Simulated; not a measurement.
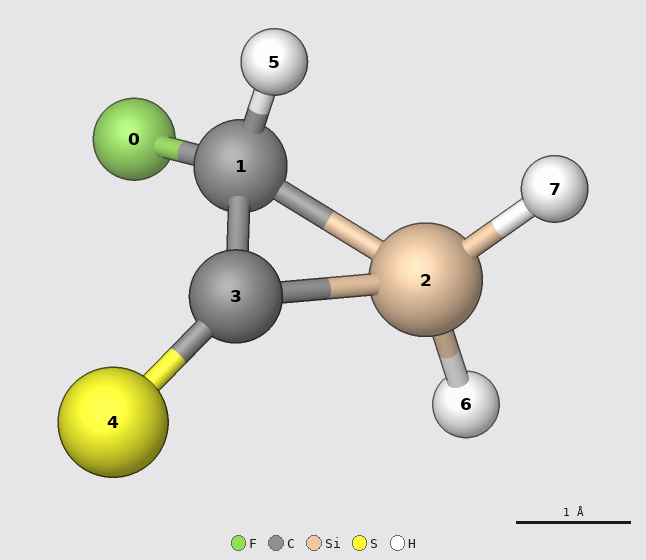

The picture shows the input geometry. Atoms are numbered from 0, in the order of the input.

Input:

```yaml
crystal:
  periodic: [false, false, false]
  atoms:
    - {symbol: F, position_ang: [-0.515782, 1.627907, 1.220392]}
    - {symbol: C, position_ang: [-0.591369, 0.516498, 0.459086]}
    - {symbol: Si, position_ang: [0.567693, -0.967227, 0.063948]}
    - {symbol: C, position_ang: [-0.111739, 0.467512, -0.906559]}
    - {symbol: S, position_ang: [0.343741, 1.538534, -2.012567]}
    - {symbol: H, position_ang: [-1.548275, -0.004105, 0.597114]}
    - {symbol: H, position_ang: [2.033127, -0.957667, 0.245121]}
    - {symbol: H, position_ang: [-0.085195, -2.278553, 0.277565]}
basis:
  gaussian: {orbitals: def2-SVP}
hamiltonian: {xc: {name: revPBE}, dispersion: d3bj}
md: {timestep: 0.5 fs, n_steps: 20, ensemble: nvt_langevin, temperature: 300, initial_velocities: maxwell_boltzmann, friction: 0.01, seed: 374}
```

Command:

```sh
dft run in.yaml --threads 2 --pin off --events-out ev --progress --plain --max-ram 4352MiB
```

Result (its end):

```
mean field -23535.39714333 eV, -864.9098921523 hartree, gradient 1.3e-5 eV, S^2 0.000000; 1 other end points of the search recorded, 0 dependent functions left out
the calculation of the forces begins
reference -23535.39717708 eV, -864.9098933925 hartree; 27, 27 occupied and 66, 66 virtual orbitals, 1039 factors
md step    20: t =    10.00 fs  T =   183.4 K  F+E_penalty+E_count = -23535.87566942 eV  E_kin = 0.189677 eV  (30 SCF iters)
Total energy: -23535.87570317 eV, -864.9274789019 hartree
Atom 0 at    -0.518825     1.686340     1.235883 Å, force     0.292355    -0.466323    -0.491954 eV/Å
Atom 1 at    -0.541080     0.548932     0.457823 Å, force    -1.145998    -0.220213     0.638426 eV/Å
Atom 2 at     0.577241    -1.012203     0.055591 Å, force     0.500456     0.067648    -0.247467 eV/Å
Atom 3 at    -0.133730     0.440252    -0.935186 Å, force     0.441104     0.051176     0.673128 eV/Å
Atom 4 at     0.322951     1.558664    -1.999892 Å, force     0.274823     0.592510    -0.964192 eV/Å
Atom 5 at    -1.535146     0.018905     0.585209 Å, force     0.423618     0.074656     0.189658 eV/Å
Atom 6 at     2.084359    -1.249812     0.150249 Å, force    -0.476850     0.356856    -0.012433 eV/Å
Atom 7 at    -0.161877    -2.273984     0.209691 Å, force    -0.309509    -0.456310     0.214833 eV/Å
Dipole moment:     0.004508    -0.549995     0.273971 e Å
```

The run converged.

The run behind this (8 atoms in its input) took 74 s on 2 threads of AMD EPYC. The host was shared with other jobs. The program was a development build.
